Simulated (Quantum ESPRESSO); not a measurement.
# CdS, zinc blende or diamond type, strained in the (001) plane, stepped through biaxial strain in the plane, part 5 of 6

Aim: how the results for CdS, zinc blende or diamond type, strained in the (001) plane change with biaxial strain in the plane.

Quantum ESPRESSO 7.5; plane-wave DFT, PBE, GBRV ultrasoft pseudopotentials.

So far. Step 6 (Relaxing cell and ions, -3 %):  The last row is no step: it is a fresh SCF in the final cell with a new plane-wave basis, -7 meV from the row before.

**9. Variable-cell relaxation, 3 %**

The input, m7.relax.in:

```
&control
  prefix = 'm7.relax'
  outdir = './out'
  pseudo_dir = './pseudo'
  nstep = 40
  forc_conv_thr = 0.001
  calculation = 'vc-relax'
/
&system
  ibrav = 0
  nat = 4
  ntyp = 2
  ecutwfc = 50
  ecutrho = 250
  occupations = 'fixed'
/
&electrons
  conv_thr = 1e-10
  mixing_beta = 0.6
  electron_maxstep = 120
/
&ions
/
&cell
  cell_dofree = 'z'
  press_conv_thr = 0.3
/
ATOMIC_SPECIES
  Cd  112.4140  cd_pbe_v1.uspp.F.UPF
  S   32.0600  s_pbe_v1.4.uspp.F.UPF
CELL_PARAMETERS angstrom
  4.31344822842000 0.00000000000000 0.00000000000000
  0.00000000000000 4.31344822842000 0.00000000000000
  0.00000000000000 0.00000000000000 5.92164832000000
ATOMIC_POSITIONS crystal
  Cd  0.000000000000 0.000000000000 0.000000000000
  S   0.500000000000 0.000000000000 0.249999996600
  Cd  0.500000000000 0.500000000000 0.500000000000
  S   0.000000000000 0.500000000000 0.750000003400
K_POINTS automatic
  6 6 6 0 0 0
```

Launch:

```
OMP_NUM_THREADS=1 mpirun -n 4 pw.x -nk 4 -in m7.relax.in > m7.relax.out
```

What it wrote:

```text
[banner, memory and clock lines left out]
Program PWSCF v.7.5 starts
[...]
Message from routine setup:
[...]
number of electrons       =        36.00
     number of Kohn-Sham states=           18
     kinetic-energy cutoff     =      50.0000  Ry
     charge density cutoff     =     250.0000  Ry
[...]
number of k points=    40
[...]
Dense  grid:    49609 G-vectors     FFT dimensions: (  45,  45,  60)
[...]
negative rho (up, down):  4.478E-02 0.000E+00
     Starting wfcs are   26 randomized atomic wfcs
[...]
negative rho (up, down):  4.340E-02 0.000E+00
[...]
estimated scf accuracy    <       0.22594666 Ry
[...]
negative rho (up, down):  4.424E-02 0.000E+00
[...]
estimated scf accuracy    <       0.06319323 Ry
[...]
negative rho (up, down):  4.462E-02 0.000E+00
[...]
estimated scf accuracy    <       0.00305884 Ry
[...]
negative rho (up, down):  4.463E-02 0.000E+00
[...]
estimated scf accuracy    <       0.00336078 Ry
[...]
negative rho (up, down):  4.468E-02 0.000E+00
[...]
estimated scf accuracy    <       0.00134478 Ry
[...]
negative rho (up, down):  4.471E-02 0.000E+00
[...]
estimated scf accuracy    <       0.00000296 Ry
[...]
negative rho (up, down):  4.474E-02 0.000E+00
[...]
estimated scf accuracy    <       0.00000128 Ry
[...]
negative rho (up, down):  4.474E-02 0.000E+00
[...]
estimated scf accuracy    <       0.00000034 Ry
[...]
negative rho (up, down):  4.474E-02 0.000E+00
[...]
estimated scf accuracy    <       0.00000020 Ry
[...]
negative rho (up, down):  4.474E-02 0.000E+00
[...]
estimated scf accuracy    <       0.00000006 Ry
[...]
negative rho (up, down):  4.474E-02 0.000E+00
[...]
estimated scf accuracy    <       0.00000001 Ry
[...]
negative rho (up, down):  4.474E-02 0.000E+00
[...]
estimated scf accuracy    <          2.1E-10 Ry
[...]
negative rho (up, down):  4.474E-02 0.000E+00
[...]
highest occupied level (ev):     4.4172
!    total energy              =    -277.83149982 Ry
     estimated scf accuracy    <          7.1E-11 Ry
[...]
one-electron contribution =     -85.88382337 Ry
     hartree contribution      =      68.49953647 Ry
     xc contribution           =     -95.58771034 Ry
     ewald contribution        =    -164.85950258 Ry
     convergence has been achieved in  13 iterations
     negative rho (up, down):  4.474E-02 0.000E+00
[...]
Total force =     0.000001     Total SCF correction =     0.000003
[...]
negative rho (up, down):  4.474E-02 0.000E+00
[...]
negative rho (up, down):  4.480E-02 0.000E+00
[...]
negative rho (up, down):  4.480E-02 0.000E+00
[...]
estimated scf accuracy    <       0.00000250 Ry
[...]
negative rho (up, down):  4.480E-02 0.000E+00
[...]
estimated scf accuracy    <       0.00000028 Ry
[...]
negative rho (up, down):  4.480E-02 0.000E+00
[...]
estimated scf accuracy    <       0.00000004 Ry
[...]
negative rho (up, down):  4.480E-02 0.000E+00
[...]
estimated scf accuracy    <          4.2E-09 Ry
[...]
negative rho (up, down):  4.480E-02 0.000E+00
[...]
estimated scf accuracy    <          2.8E-10 Ry
[...]
negative rho (up, down):  4.480E-02 0.000E+00
[...]
highest occupied level (ev):     4.4702
!    total energy              =    -277.83197872 Ry
     estimated scf accuracy    <          2.1E-11 Ry
[...]
one-electron contribution =     -85.51775952 Ry
     hartree contribution      =      68.37005805 Ry
     xc contribution           =     -95.59380379 Ry
     ewald contribution        =    -165.09047346 Ry
     convergence has been achieved in   6 iterations
     negative rho (up, down):  4.480E-02 0.000E+00
[...]
Total force =     0.000001     Total SCF correction =     0.000000
[...]
negative rho (up, down):  4.480E-02 0.000E+00
[...]
WARNING: bfgs curvature condition failed, Theta= 0.869
[...]
negative rho (up, down):  4.486E-02 0.000E+00
[...]
negative rho (up, down):  4.486E-02 0.000E+00
[...]
estimated scf accuracy    <       0.00000301 Ry
[...]
negative rho (up, down):  4.487E-02 0.000E+00
[...]
estimated scf accuracy    <       0.00000034 Ry
[...]
negative rho (up, down):  4.487E-02 0.000E+00
[...]
estimated scf accuracy    <       0.00000004 Ry
[...]
negative rho (up, down):  4.487E-02 0.000E+00
[...]
estimated scf accuracy    <          4.9E-09 Ry
[...]
negative rho (up, down):  4.487E-02 0.000E+00
[...]
estimated scf accuracy    <          3.5E-10 Ry
[...]
negative rho (up, down):  4.487E-02 0.000E+00
[...]
estimated scf accuracy    <          2.8E-11 Ry
[...]
negative rho (up, down):  4.487E-02 0.000E+00
[...]
estimated scf accuracy    <          8.7E-12 Ry
[...]
negative rho (up, down):  4.487E-02 0.000E+00
[...]
highest occupied level (ev):     4.5289
!    total energy              =    -277.83245870 Ry
     estimated scf accuracy    <          4.0E-13 Ry
[...]
one-electron contribution =     -85.11133376 Ry
     hartree contribution      =      68.22625317 Ry
     xc contribution           =     -95.60055644 Ry
     ewald contribution        =    -165.34682168 Ry
     convergence has been achieved in   8 iterations
     negative rho (up, down):  4.487E-02 0.000E+00
[...]
Total force =     0.000000     Total SCF correction =     0.000000
[...]
negative rho (up, down):  4.487E-02 0.000E+00
[...]
negative rho (up, down):  4.495E-02 0.000E+00
[...]
negative rho (up, down):  4.495E-02 0.000E+00
[...]
estimated scf accuracy    <       0.00000683 Ry
[...]
negative rho (up, down):  4.495E-02 0.000E+00
[...]
estimated scf accuracy    <       0.00000076 Ry
[...]
negative rho (up, down):  4.495E-02 0.000E+00
[...]
estimated scf accuracy    <       0.00000010 Ry
[...]
negative rho (up, down):  4.495E-02 0.000E+00
[...]
estimated scf accuracy    <       0.00000001 Ry
[...]
negative rho (up, down):  4.495E-02 0.000E+00
[...]
estimated scf accuracy    <          7.6E-10 Ry
[...]
negative rho (up, down):  4.495E-02 0.000E+00
[...]
estimated scf accuracy    <          6.4E-11 Ry
[...]
negative rho (up, down):  4.495E-02 0.000E+00
[...]
estimated scf accuracy    <          3.3E-11 Ry
[...]
negative rho (up, down):  4.495E-02 0.000E+00
[...]
highest occupied level (ev):     4.6177
!    total energy              =    -277.83308573 Ry
     estimated scf accuracy    <          6.7E-13 Ry
[...]
one-electron contribution =     -84.49408622 Ry
     hartree contribution      =      68.00763995 Ry
     xc contribution           =     -95.61074832 Ry
     ewald contribution        =    -165.73589114 Ry
     convergence has been achieved in   8 iterations
     negative rho (up, down):  4.495E-02 0.000E+00
[...]
Total force =     0.000000     Total SCF correction =     0.000000
[...]
negative rho (up, down):  4.495E-02 0.000E+00
[...]
negative rho (up, down):  4.506E-02 0.000E+00
[...]
negative rho (up, down):  4.506E-02 0.000E+00
[...]
estimated scf accuracy    <       0.00001540 Ry
[...]
negative rho (up, down):  4.507E-02 0.000E+00
[...]
estimated scf accuracy    <       0.00000173 Ry
[...]
negative rho (up, down):  4.507E-02 0.000E+00
[...]
estimated scf accuracy    <       0.00000023 Ry
[...]
negative rho (up, down):  4.507E-02 0.000E+00
[...]
estimated scf accuracy    <       0.00000003 Ry
[...]
negative rho (up, down):  4.507E-02 0.000E+00
[...]
estimated scf accuracy    <          1.4E-09 Ry
[...]
negative rho (up, down):  4.507E-02 0.000E+00
[...]
estimated scf accuracy    <          8.4E-11 Ry
[...]
negative rho (up, down):  4.507E-02 0.000E+00
[...]
estimated scf accuracy    <          3.1E-11 Ry
[...]
negative rho (up, down):  4.507E-02 0.000E+00
[...]
estimated scf accuracy    <          3.0E-12 Ry
[...]
negative rho (up, down):  4.507E-02 0.000E+00
[...]
highest occupied level (ev):     4.7527
!    total energy              =    -277.83381360 Ry
     estimated scf accuracy    <          9.0E-14 Ry
[...]
one-electron contribution =     -83.55079402 Ry
     hartree contribution      =      67.67310631 Ry
     xc contribution           =     -95.62618272 Ry
     ewald contribution        =    -166.32994317 Ry
     convergence has been achieved in   9 iterations
     negative rho (up, down):  4.507E-02 0.000E+00
[...]
Total force =     0.000000     Total SCF correction =     0.000000
[...]
negative rho (up, down):  4.507E-02 0.000E+00
[...]
negative rho (up, down):  4.520E-02 0.000E+00
[...]
negative rho (up, down):  4.520E-02 0.000E+00
[...]
estimated scf accuracy    <       0.00003499 Ry
[...]
negative rho (up, down):  4.522E-02 0.000E+00
[...]
estimated scf accuracy    <       0.00000398 Ry
[...]
negative rho (up, down):  4.522E-02 0.000E+00
[...]
estimated scf accuracy    <       0.00000051 Ry
[...]
negative rho (up, down):  4.522E-02 0.000E+00
[...]
estimated scf accuracy    <       0.00000006 Ry
[...]
negative rho (up, down):  4.522E-02 0.000E+00
[...]
estimated scf accuracy    <          3.0E-09 Ry
[...]
negative rho (up, down):  4.522E-02 0.000E+00
[...]
estimated scf accuracy    <          2.6E-10 Ry
[...]
negative rho (up, down):  4.522E-02 0.000E+00
[...]
estimated scf accuracy    <          2.2E-10 Ry
[...]
negative rho (up, down):  4.522E-02 0.000E+00
[...]
highest occupied level (ev):     4.9593
!    total energy              =    -277.83441275 Ry
     estimated scf accuracy    <          8.3E-13 Ry
[...]
one-electron contribution =     -82.09545656 Ry
     hartree contribution      =      67.15598966 Ry
     xc contribution           =     -95.64966936 Ry
     ewald contribution        =    -167.24527649 Ry
     convergence has been achieved in   8 iterations
     negative rho (up, down):  4.522E-02 0.000E+00
[...]
Total force =     0.000001     Total SCF correction =     0.000000
[...]
negative rho (up, down):  4.522E-02 0.000E+00
[...]
negative rho (up, down):  4.527E-02 0.000E+00
[...]
negative rho (up, down):  4.527E-02 0.000E+00
[...]
estimated scf accuracy    <       0.00000850 Ry
[...]
negative rho (up, down):  4.528E-02 0.000E+00
[...]
estimated scf accuracy    <       0.00000097 Ry
[...]
negative rho (up, down):  4.528E-02 0.000E+00
[...]
estimated scf accuracy    <       0.00000012 Ry
[...]
negative rho (up, down):  4.528E-02 0.000E+00
[...]
estimated scf accuracy    <       0.00000001 Ry
[...]
negative rho (up, down):  4.528E-02 0.000E+00
[...]
estimated scf accuracy    <          8.0E-10 Ry
[...]
negative rho (up, down):  4.528E-02 0.000E+00
[...]
estimated scf accuracy    <          5.9E-11 Ry
[...]
negative rho (up, down):  4.528E-02 0.000E+00
[...]
estimated scf accuracy    <          4.3E-11 Ry
[...]
negative rho (up, down):  4.528E-02 0.000E+00
[...]
highest occupied level (ev):     5.0628
!    total energy              =    -277.83448324 Ry
     estimated scf accuracy    <          9.6E-13 Ry
[...]
one-electron contribution =     -81.36077611 Ry
     hartree contribution      =      66.89451668 Ry
     xc contribution           =     -95.66138152 Ry
     ewald contribution        =    -167.70684229 Ry
     convergence has been achieved in   8 iterations
     negative rho (up, down):  4.528E-02 0.000E+00
[...]
Total force =     0.000001     Total SCF correction =     0.000000
[...]
negative rho (up, down):  4.528E-02 0.000E+00
[...]
number of electrons       =        36.00
     number of Kohn-Sham states=           18
     kinetic-energy cutoff     =      50.0000  Ry
     charge density cutoff     =     250.0000  Ry
[...]
```

The job ended after 4.7 min (4 MPI ranks of Intel Xeon Platinum 8259CL at 2.50GHz (Skylake/Cascade Lake), shared host; peak memory 0.54 GiB).

Step by step:

| step | energy less that of the first step (eV) | largest force (eV/Å) | volume (Å³) |
| --- | --- | --- | --- |
| 1 | 0.0000 | 0.0000 | 110.18 |
| 2 | -0.0065 | 0.0000 | 109.73 |
| 3 | -0.0130 | 0.0000 | 109.23 |
| 4 | -0.0216 | 0.0000 | 108.49 |
| 5 | -0.0315 | 0.0000 | 107.37 |
| 6 | -0.0396 | 0.0000 | 105.69 |
| 7 | -0.0406 | 0.0000 | 104.87 |
| 8 | -0.0248 | 0.0000 | 104.87 |

| conventional cell, symmetrised | before | after | change |
| --- | --- | --- | --- |
| a (Å) | 4.313 | 4.313 | -0.0 % |
| b (Å) | 4.313 | 4.313 | -0.0 % |
| c (Å) | 5.922 | 5.636 | -4.8 % |
| volume (Å³/atom) | 27.54 | 26.22 | -4.8 % |

The relaxed structure:

```xyz
4
Lattice="4.3134 0.0000 0.0000 0.0000 4.3134 0.0000 0.0000 0.0000 5.6364" Properties=species:S:1:pos:R:3 pbc="T T T"
Cd    0.0000    0.0000    0.0000
S     2.1567    0.0000    1.4091
Cd    2.1567    2.1567    2.8182
S     0.0000    2.1567    4.2273
```

 The last row is no step: it is a fresh SCF in the final cell with a new plane-wave basis, +16 meV from the row before, a sign that the cell is biased by the basis (Pulay stress).

Read from the output:

- free energy: -3780.1150 eV
- valence top, on the run's zero: 5.063 eV

**10. SCF with pw.x, 3 %**

The input, m7.scf.in:

```
&control
  prefix = 'm7.scf'
  outdir = './out'
  pseudo_dir = './pseudo'
  calculation = 'scf'
  tprnfor = .true.
/
&system
  ibrav = 0
  nat = 4
  ntyp = 2
  ecutwfc = 40
  ecutrho = 200
  occupations = 'fixed'
  nbnd = 22
/
&electrons
  conv_thr = 1e-09
  mixing_beta = 0.6
  electron_maxstep = 120
/
ATOMIC_SPECIES
  Cd  112.4140  cd_pbe_v1.uspp.F.UPF
  S   32.0600  s_pbe_v1.4.uspp.F.UPF
CELL_PARAMETERS angstrom
  4.31344822800000 0.00000000000000 0.00000000000000
  0.00000000000000 4.31344822800000 0.00000000000000
  0.00000000000000 0.00000000000000 5.63637379500000
ATOMIC_POSITIONS crystal
  Cd  0.000000000000 0.000000000000 0.000000000000
  S   0.500000000000 0.000000000000 0.249999864800
  Cd  0.500000000000 0.500000000000 0.500000000000
  S   0.000000000000 0.500000000000 0.750000135200
K_POINTS automatic
  6 6 6 0 0 0
```

Launch:

```
OMP_NUM_THREADS=1 mpirun -n 4 pw.x -nk 4 -in m7.scf.in > m7.scf.out
```

What it wrote:

```text
[banner, memory and clock lines left out]
Program PWSCF v.7.5 starts
[...]
Message from routine setup:
[...]
number of electrons       =        36.00
     number of Kohn-Sham states=           22
     kinetic-energy cutoff     =      40.0000  Ry
     charge density cutoff     =     200.0000  Ry
[...]
number of k points=    40
[...]
Dense  grid:    33847 G-vectors     FFT dimensions: (  40,  40,  48)
[...]
negative rho (up, down):  4.067E-02 0.000E+00
     Starting wfcs are   26 randomized atomic wfcs
[...]
negative rho (up, down):  3.933E-02 0.000E+00
[...]
estimated scf accuracy    <       0.22180726 Ry
[...]
negative rho (up, down):  4.009E-02 0.000E+00
[...]
estimated scf accuracy    <       0.06359749 Ry
[...]
negative rho (up, down):  4.037E-02 0.000E+00
[...]
estimated scf accuracy    <       0.00173056 Ry
[...]
negative rho (up, down):  4.037E-02 0.000E+00
[...]
estimated scf accuracy    <       0.00024246 Ry
[...]
negative rho (up, down):  4.043E-02 0.000E+00
[...]
estimated scf accuracy    <       0.00002147 Ry
[...]
negative rho (up, down):  4.045E-02 0.000E+00
[...]
estimated scf accuracy    <       0.00001500 Ry
[...]
negative rho (up, down):  4.045E-02 0.000E+00
[...]
estimated scf accuracy    <       0.00000005 Ry
[...]
negative rho (up, down):  4.045E-02 0.000E+00
[...]
estimated scf accuracy    <       0.00000021 Ry
[...]
negative rho (up, down):  4.045E-02 0.000E+00
[...]
estimated scf accuracy    <       0.00000013 Ry
[...]
negative rho (up, down):  4.045E-02 0.000E+00
[...]
estimated scf accuracy    <       0.00000002 Ry
[...]
negative rho (up, down):  4.045E-02 0.000E+00
[...]
highest occupied, lowest unoccupied level (ev):     5.0630    5.9178
!    total energy              =    -277.83152300 Ry
     estimated scf accuracy    <          5.2E-10 Ry
[...]
one-electron contribution =     -81.35676919 Ry
     hartree contribution      =      66.89319507 Ry
     xc contribution           =     -95.66110656 Ry
     ewald contribution        =    -167.70684232 Ry
     convergence has been achieved in  11 iterations
     negative rho (up, down):  4.045E-02 0.000E+00
[...]
Total force =     0.000000     Total SCF correction =     0.000001
[...]
```

Elapsed: 34 s, on 4 MPI ranks; peak memory 0.41 GiB.

This step gave:

- free energy: -3780.0904 eV
- conduction bottom, on the run's zero: 5.918 eV
- gap by band count: 0.8549 eV

**11. Complex band structure, 3 %**

The input, m7.cbs.in:

```
&inputcond
  outdir = './out'
  prefixl = 'm7.scf'
  band_file = 'm7.cbs'
  ikind = 0
  ewind = 4.0
  epsproj = 1e-05
  nz1 = 7
  energy0 = 3.0
  denergy = -0.1
/
3
  0.00000000 0.00000000 1.00000000
  0.50000000 0.00000000 1.00000000
  0.50000000 0.50000000 1.00000000
41
```

Launch:

```
OMP_NUM_THREADS=1 mpirun -n 4 pwcond.x -in m7.cbs.in > m7.cbs.out
```

What it wrote:

```text
[banner, memory and clock lines left out]
Program PWCOND v.7.5 starts
[citation notice left out]

[...]
./out/m7.scf.save/

[...]
negative rho (up, down):  4.045E-02 0.000E+00
     Reading collected, re-writing distributed wavefunctions

===== INPUT FILE containing the left lead =====

     GEOMETRY:

     lattice parameter (alat)  =       8.1512  a.u.
     the volume                =     707.6941 (a.u.)^3
     the cross section         =      66.4426 (a.u.)^2
     l of the unit cell        =       1.3067 (alat)
[...]
0.3951140   0.0000000   2.9000000
 Left moving states:
   k1(2pi/a)   k2(2pi/a)   E-Ef (eV)
  -0.3951140   0.0000000   2.9000000
[... further energies and points left out ...]
---  E-Ef =   -0.9000000  k =    0.5000000   0.5000000
---  ie =         40  ik =          3
 Nchannels of the left tip =            0
 Right moving states:
   k1(2pi/a)   k2(2pi/a)   E-Ef (eV)
 Left moving states:
   k1(2pi/a)   k2(2pi/a)   E-Ef (eV)

---  E-Ef =   -1.0000000  k =    0.5000000   0.5000000
---  ie =         41  ik =          3
 Nchannels of the left tip =            0
 Right moving states:
   k1(2pi/a)   k2(2pi/a)   E-Ef (eV)
 Left moving states:
   k1(2pi/a)   k2(2pi/a)   E-Ef (eV)

[...]
```

Wall time 8.4 min (4 MPI ranks); peak memory 0.35 GiB.

K across = (0, 0) in the cell's reciprocal vectors; values within 0.0025 1/Å of each other count once, columns are sorted by size at each energy, a dash where no further value was kept. Im kz of the slowest decaying states against energy, zero at the highest filled level of the SCF mesh:

| energy (eV) | decay 1 (Å⁻¹) | decay 2 (Å⁻¹) | decay 3 (Å⁻¹) |
| --- | --- | --- | --- |
| -1.000 | 1.05 | 1.32 | 1.66 |
| -0.500 | 1.01 | 1.29 | 1.58 |
| 0.000 | 0.007 | 0.209 | 0.946 |
| 0.500 | 0.077 | 0.367 | 0.876 |
| 1.000 | 0.453 | 0.773 | 0.828 |
| 1.500 | 0.509 | 0.683 | 0.756 |
| 2.000 | 0.545 | 0.592 | 0.669 |
| 2.500 | 0.481 | 0.568 | 0.572 |
| 3.000 | 0.319 | 0.459 | 0.579 |

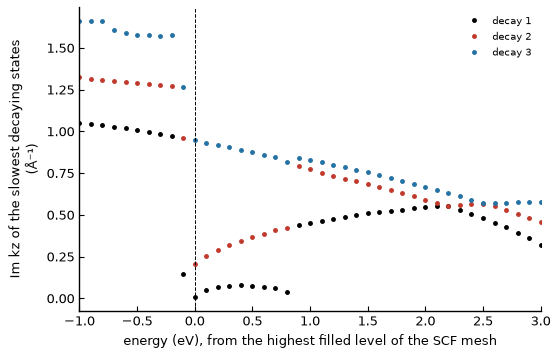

Im kz of the slowest decaying states against energy.

[end of part 5 of 6]

[Logs are printed without paths, hosts, clocks, repeated set-up lines and the standing remarks that a program may print on its own settings, such as how far it seeks lower states.]

[Hosts, paths, dates, database ids (printed as entryN), source tags and the programs' standing remarks are cut or masked in the printed files.]

[Maps of the electrostatic potential energy from the unnamed code leave out the sawtooth potential of an applied field or a dipole correction, so their vacuum need not be flat; planar profiles and work functions include it.]
